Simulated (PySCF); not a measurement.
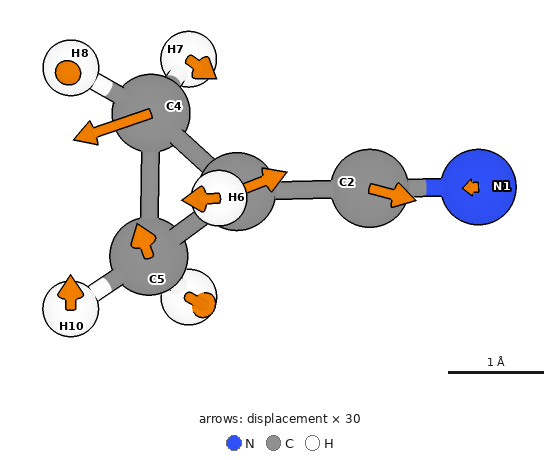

A relaxation of C4H5N. The starting structure is drawn; orange arrows show the displacements, 30 times their true length. The two geometries are superimposed by the best rigid fit.

The picture is a ball-and-stick view, seen face on.

The start comes from GFN2-xTB. Its atoms were then displaced at random by about 0.01 Å.

Theory: PySCF 2.14.0, density-fitted response routines, PBE0-D3(BJ)/def2-TZVP geometry optimisation, gas phase. 

> Which element moves most?

Carbon: up to 0.029 Å, against 0.020 Å for hydrogen.

> What happened in the run?

Over 6 geometry steps the energy falls by 7.96 kJ/mol. A C atom moves most after the best rigid fit: 0.029 Å. Largest moves by element: C 0.029 Å, H 0.020 Å, N 0.006 Å. Near-neighbour distances that change, for instance: C–H 1.049 → 1.082 Å, C–C 1.485 → 1.509 Å, C–C 1.510 → 1.487 Å, C–N 1.172 → 1.151 Å. Among the angles between lasting bonds that change: C–C–H 120.0° → 116.9°, C–C–H 119.7° → 117.5°. Cost: 55 s on 1 thread of Intel(R) Xeon(R) 6975P-C (shared host).
